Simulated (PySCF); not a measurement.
Run report: CF2O (charge +1), geometry relaxation (part 1 of 2)

CF2O, charge +1, multiplicity 2, computed with PBE/6-31G*, UKS (PySCF 2.14.0).

The atoms were displaced at random from an optimised geometry. The geometry is that of the parent species in another charge or spin state. Figures and captions count atoms from 1; the log counts them from 0 in places.

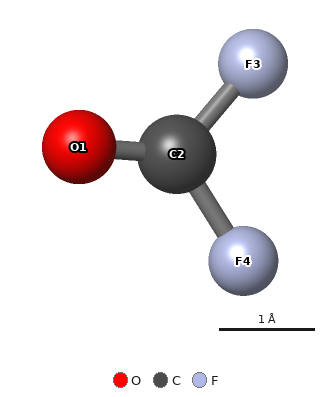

*The starting structure (ball-and-stick view, seen at a tilt; atoms are numbered from 1 in the order of the input).*

Bond lengths as drawn: C–F 1.30 to 1.33 Å and C–O 1.12 Å.

**Input (job.py)**
```python
import numpy
from pyscf import gto, dft, symm
from pyscf.hessian import thermo
from pyscf.geomopt.geometric_solver import kernel as optimise

mol = gto.M(
    atom='''
O     -1.220198    -0.179321     0.120709
C     -0.111571    -0.021147     0.035246
F      0.862741    -0.807325     0.403038
F      0.474002     0.989763    -0.599715
''',
    max_memory=1860,
    spin=1,
    verbose=3,
    charge=1,
    basis='6-31g*',
)

ks = dft.UKS(mol, xc='pbe')
ks.grids.level = 4
ks.conv_tol = 1e-10
ks = ks.newton()
converged, mol_eq = optimise(ks, maxsteps=80)
print('converged:', converged)
print(mol_eq.tostring())

ks.reset(mol_eq)
mol = mol_eq
ks.kernel()
etot = ks.e_tot
print('Final energy', etot)
hess = ks.Hessian().kernel()
modes = thermo.harmonic_analysis(mol, hess)
print('frequencies (1/cm)', numpy.round(modes['freq_wavenumber'], 1))
symm.geom.TOLERANCE = 1e-3  # for the symmetry number
th = thermo.thermo(ks, modes['freq_au'], 298.15, 101325)
thermo.dump_thermo(mol, th)
```

Machine: 1 thread of Arm Neoverse V2, 24 GiB of memory available, shared host.

Launched with:
```bash
OMP_NUM_THREADS=1 python job.py
```

**Output**
```
#|     Arguments passed to driver run_optimizer():      |#
customengine              <pyscf.geomopt.geometric_solver.PySCFEngine object>
maxiter                   80
----------------------------------------------------------
Custom engine selected.
Bonds will be generated from interatomic distances less than 1.20 times sum of covalent radii
12 internal coordinates being used (instead of 12 Cartesians)
Internal coordinate system (atoms numbered from 1):
Distance 1-2
Distance 2-3
Distance 2-4
Angle 1-2-4
Angle 3-2-4
Out-of-Plane 2-1-3-4
Translation-X 1-4
Translation-Y 1-4
Translation-Z 1-4
Rotation-A 1-4
Rotation-B 1-4
Rotation-C 1-4
<class 'geometric.internal.Distance'> : 3
<class 'geometric.internal.Angle'> : 2
<class 'geometric.internal.OutOfPlane'> : 1
<class 'geometric.internal.TranslationX'> : 1
<class 'geometric.internal.TranslationY'> : 1
<class 'geometric.internal.TranslationZ'> : 1
<class 'geometric.internal.RotationA'> : 1
<class 'geometric.internal.RotationB'> : 1
<class 'geometric.internal.RotationC'> : 1
> ===== Optimization Info: ====
> Job type: Energy minimization
> Maximum number of optimization cycles: 80
> Initial / maximum trust radius (Angstrom): 0.100 / 0.300
> Convergence Criteria:
> Will converge when all 5 criteria are reached:
>  |Delta-E| < 1.00e-06
>  RMS-Grad  < 3.00e-04
>  Max-Grad  < 4.50e-04
>  RMS-Disp  < 1.20e-03
>  Max-Disp  < 1.80e-03
> === End Optimization Info ===

Geometry optimization cycle 1
Cartesian coordinates (Angstrom)
 Atom        New coordinates             dX        dY        dZ
   O  -1.220198  -0.179321   0.120709    0.000000  0.000000  0.000000
   C  -0.111571  -0.021147   0.035246    0.000000  0.000000  0.000000
   F   0.862741  -0.807325   0.403038    0.000000  0.000000  0.000000
   F   0.474002   0.989763  -0.599715    0.000000  0.000000  0.000000

WARN: Mole.unit (angstrom) is changed to Bohr

WARN: HOMO -0.404515109284913 >= LUMO -0.404515109284913

converged SCF energy = -312.215810374204  <S^2> = 0.75291069  2S+1 = 2.0029086
--------------- SecondOrderUKS_Scanner gradients ---------------
         x                y                z
0 O     0.2110341600     0.0285436211    -0.0210284720
1 C    -0.2575665806    -0.0384463403     0.0388451548
2 F     0.0196049325     0.0109742750    -0.0121599978
3 F     0.0269170116    -0.0010721818    -0.0056724272
----------------------------------------------
cycle 1: E = -312.215810374  dE = -312.216  norm(grad) = 0.341366
Step    0 : Gradient = 1.707e-01/2.633e-01 (rms/max) Energy = -312.2158103742
Hessian Eigenvalues: 4.50000e-02 5.00000e-02 5.00000e-02 ... 5.95847e-01 6.58643e-01 1.55327e+00

Geometry optimization cycle 2
Cartesian coordinates (Angstrom)
 Atom        New coordinates             dX        dY        dZ
   O  -1.198720  -0.211816   0.171555    0.021478 -0.032495  0.050846
   C  -0.042685  -0.013097  -0.055655    0.068886  0.008050 -0.090901
   F   0.794314  -0.863793   0.463000   -0.068427 -0.056468  0.059962
   F   0.452358   1.070693  -0.619182   -0.021644  0.080930 -0.019467
converged SCF energy = -312.241233900052  <S^2> = 0.75314873  2S+1 = 2.0031463
--------------- SecondOrderUKS_Scanner gradients ---------------
         x                y                z
0 O     0.0868345622     0.0099323333    -0.0056255820
1 C    -0.1133070158    -0.0393737150     0.0052750134
2 F     0.0056549945    -0.0075476983     0.0123831864
3 F     0.0208119645     0.0369830952    -0.0120535806
----------------------------------------------
cycle 2: E = -312.2412339  dE = -0.0254235  norm(grad) = 0.155806
Step    1 : Displace = 9.492e-02/1.144e-01 (rms/max) Trust = 1.000e-01 (=) Grad = 7.790e-02/1.201e-01 (rms/max) E (change) = -312.2412339001 (-2.542e-02) Quality = 1.088
Hessian Eigenvalues: 5.00000e-02 5.00000e-02 5.00000e-02 ... 5.68298e-01 6.55479e-01 1.01113e+00

Geometry optimization cycle 3
Cartesian coordinates (Angstrom)
 Atom        New coordinates             dX        dY        dZ
   O  -1.190459  -0.267301   0.096752    0.008261 -0.055485 -0.074804
   C   0.030063   0.119838   0.118040    0.072748  0.132934  0.173695
   F   0.747834  -0.906127   0.413553   -0.046481 -0.042334 -0.049446
   F   0.418134   1.035777  -0.667762   -0.034224 -0.034916 -0.048581
converged SCF energy = -312.230499638296  <S^2> = 0.75453648  2S+1 = 2.0045313
--------------- SecondOrderUKS_Scanner gradients ---------------
         x                y                z
0 O     0.0086807615    -0.0227722594    -0.0193580257
1 C     0.0239417703     0.0512700984     0.0623987032
2 F    -0.0228030925    -0.0173082824    -0.0185723486
3 F    -0.0098309500    -0.0111882178    -0.0244520868
----------------------------------------------
cycle 3: E = -312.230499638  dE = 0.0107343  norm(grad) = 0.100241
Step    2 : Displace = 1.347e-01/2.305e-01 (rms/max) Trust = 1.414e-01 (+) Grad = 5.012e-02/8.423e-02 (rms/max) E (change) = -312.2304996383 (+1.073e-02) Quality = -0.583
Hessian Eigenvalues: 4.99999e-02 5.00000e-02 5.00000e-02 ... 6.52975e-01 6.77014e-01 9.61088e-01

Geometry optimization cycle 4
Cartesian coordinates (Angstrom)
 Atom        New coordinates             dX        dY        dZ
   O  -1.242720  -0.205461   0.095787   -0.052261  0.061839 -0.000964
   C   0.013653   0.053620   0.079739   -0.016410 -0.066218 -0.038302
   F   0.823106  -0.884486   0.422255    0.075272  0.021641  0.008702
   F   0.411547   1.018515  -0.637209   -0.006588 -0.017262  0.030553
converged SCF energy = -312.24477176173  <S^2> = 0.75384498  2S+1 = 2.0038413
--------------- SecondOrderUKS_Scanner gradients ---------------
         x                y                z
0 O    -0.0082552995    -0.0085630679    -0.0147036629
1 C     0.0069643688     0.0381300968     0.0367213071
2 F     0.0065143027    -0.0195158782    -0.0093671629
3 F    -0.0052555808    -0.0100441766    -0.0126610152
----------------------------------------------
cycle 4: E = -312.244771762  dE = -0.0142721  norm(grad) = 0.0633119
Step    3 : Displace = 7.092e-02/7.969e-02 (rms/max) Trust = 6.736e-02 (-) Grad = 3.166e-02/5.339e-02 (rms/max) E (change) = -312.2447717617 (-1.427e-02) Quality = 0.680
Hessian Eigenvalues: 4.99999e-02 5.00000e-02 5.00000e-02 ... 6.41480e-01 9.54189e-01 1.53937e+00

Geometry optimization cycle 5
Cartesian coordinates (Angstrom)
 Atom        New coordinates             dX        dY        dZ
   O  -1.218205  -0.228046   0.135859    0.024515 -0.022584  0.040072
   C   0.001825   0.036729   0.022724   -0.011828 -0.016891 -0.057015
   F   0.785125  -0.872539   0.436930   -0.037981  0.011947  0.014675
   F   0.438466   1.045617  -0.634159    0.026919  0.027102  0.003050
converged SCF energy = -312.249118178984  <S^2> = 0.75337823  2S+1 = 2.0033754
--------------- SecondOrderUKS_Scanner gradients ---------------
         x                y                z
0 O     0.0206653530    -0.0070089975    -0.0044360417
1 C    -0.0146937659     0.0000456859     0.0258048797
2 F    -0.0115810768    -0.0024980108    -0.0064338499
3 F     0.0056135542     0.0094768751    -0.0149271546
----------------------------------------------
cycle 5: E = -312.249118179  dE = -0.00434642  norm(grad) = 0.0436298
Step    4 : Displace = 4.904e-02/6.084e-02 (rms/max) Trust = 6.736e-02 (=) Grad = 2.181e-02/2.970e-02 (rms/max) E (change) = -312.2491181790 (-4.346e-03) Quality = 1.044
Hessian Eigenvalues: 4.99995e-02 5.00000e-02 5.00000e-02 ... 6.54404e-01 9.51577e-01 1.21773e+00

Geometry optimization cycle 6
Cartesian coordinates (Angstrom)
 Atom        New coordinates             dX        dY        dZ
   O  -1.232230  -0.206897   0.138764   -0.014025  0.021149  0.002904
   C   0.013044   0.017803  -0.002034    0.011219 -0.018927 -0.024758
   F   0.799212  -0.860356   0.440743    0.014086  0.012183  0.003812
   F   0.428133   1.030356  -0.615508   -0.010333 -0.015261  0.018651
converged SCF energy = -312.251079902771  <S^2> = 0.75338781  2S+1 = 2.0033849
--------------- SecondOrderUKS_Scanner gradients ---------------
         x                y                z
0 O     0.0027421830    -0.0046755526    -0.0006967156
1 C     0.0153680064     0.0094164312     0.0034655355
2 F    -0.0131968871     0.0057902766    -0.0058227545
3 F    -0.0049077002    -0.0105245855     0.0030575961
----------------------------------------------
cycle 6: E = -312.251079903  dE = -0.00196172  norm(grad) = 0.0274319
Step    5 : Displace = 2.639e-02/3.299e-02 (rms/max) Trust = 9.525e-02 (+) Grad = 1.372e-02/1.835e-02 (rms/max) E (change) = -312.2510799028 (-1.962e-03) Quality = 1.022
Hessian Eigenvalues: 4.99993e-02 5.00000e-02 5.00000e-02 ... 6.69001e-01 8.05579e-01 9.70007e-01

Geometry optimization cycle 7
Cartesian coordinates (Angstrom)
 Atom        New coordinates             dX        dY        dZ
   O  -1.242144  -0.195661   0.136167   -0.009914  0.011236 -0.002597
   C   0.007305   0.007056  -0.003601   -0.005739 -0.010746 -0.001567
   F   0.816134  -0.860951   0.442912    0.016923 -0.000595  0.002170
   F   0.426963   1.029905  -0.613446   -0.001170 -0.000451  0.002062
converged SCF energy = -312.251694399593  <S^2> = 0.75341627  2S+1 = 2.0034134
--------------- SecondOrderUKS_Scanner gradients ---------------
         x                y                z
0 O    -0.0011407245    -0.0023285186    -0.0006517146
1 C     0.0049000615     0.0067686791     0.0019505403
2 F    -0.0023906953    -0.0003822337    -0.0016784544
3 F    -0.0013715304    -0.0040539047     0.0003822516
----------------------------------------------
cycle 7: E = -312.2516944  dE = -0.000614497  norm(grad) = 0.0103884
Step    6 : Displace = 1.302e-02/1.711e-02 (rms/max) Trust = 1.347e-01 (+) Grad = 5.194e-03/8.581e-03 (rms/max) E (change) = -312.2516943996 (-6.145e-04) Quality = 1.297
Hessian Eigenvalues: 4.99989e-02 4.99998e-02 5.00000e-02 ... 5.52754e-01 7.59467e-01 9.91749e-01

Geometry optimization cycle 8
Cartesian coordinates (Angstrom)
 Atom        New coordinates             dX        dY        dZ
   O  -1.243780  -0.190241   0.138172   -0.001636  0.005420  0.002006
   C   0.004977  -0.001439  -0.010612   -0.002328 -0.008495 -0.007011
   F   0.821061  -0.860014   0.445815    0.004927  0.000937  0.002902
   F   0.426395   1.031518  -0.611354   -0.000568  0.001613  0.002092
converged SCF energy = -312.25181729691  <S^2> = 0.75341257  2S+1 = 2.0034097
--------------- SecondOrderUKS_Scanner gradients ---------------
         x                y                z
0 O    -0.0005274829    -0.0007660311     0.0002928270
1 C     0.0000778172     0.0018192423    -0.0005564247
2 F     0.0002204438    -0.0009573504     0.0003706267
3 F     0.0002248902    -0.0000956366    -0.0001089649
----------------------------------------------
cycle 8: E = -312.251817297  dE = -0.000122897  norm(grad) = 0.00239795
Step    7 : Displace = 7.104e-03/1.118e-02 (rms/max) Trust = 1.905e-01 (+) Grad = 1.199e-03/1.904e-03 (rms/max) E (change) = -312.2518172969 (-1.229e-04) Quality = 1.098
Hessian Eigenvalues: 4.99970e-02 4.99996e-02 5.00000e-02 ... 5.64543e-01 7.62636e-01 1.00636e+00
```

The PySCF run behind this (4 atoms in its input) took 3.4 min on one thread of Arm Neoverse V2. The machine was shared with other jobs.
